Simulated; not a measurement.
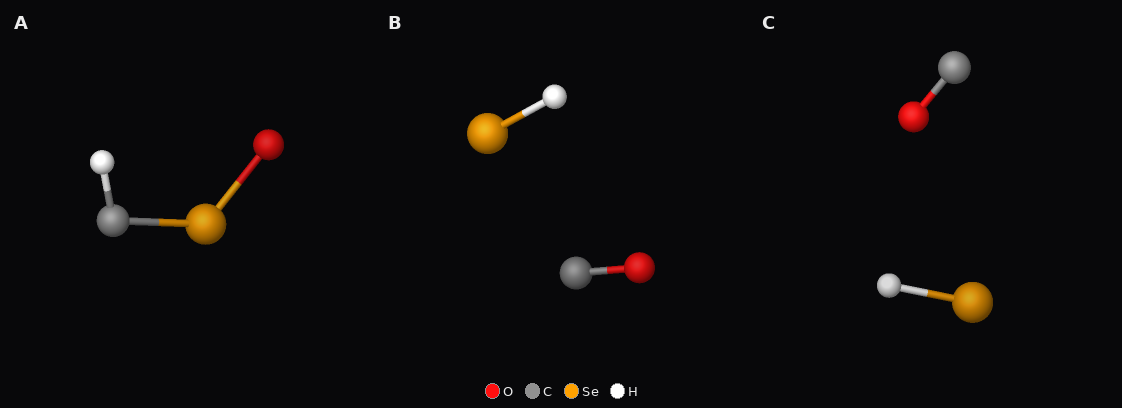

3 stationary structures of one formula. State: charge −1, singlet. Geometries: PBE-D4/def2-SVPD. Electronic energies: PBE-D4/def2-SVPD, without zero-point energy. No frequency run is at hand to confirm each as a minimum.

> Which structure is the most stable?

B is lowest (Cs); C lies 6.0 kcal/mol above it, A lies 55.9 kcal/mol above it (Cs).

Time and hardware: 3 timed runs behind this (inputs of 4 atoms) took 16 to 41 s of wall time each, on 2 threads of Arm Neoverse V2. The hosts were shared, so the times are rough. The program was a development build.
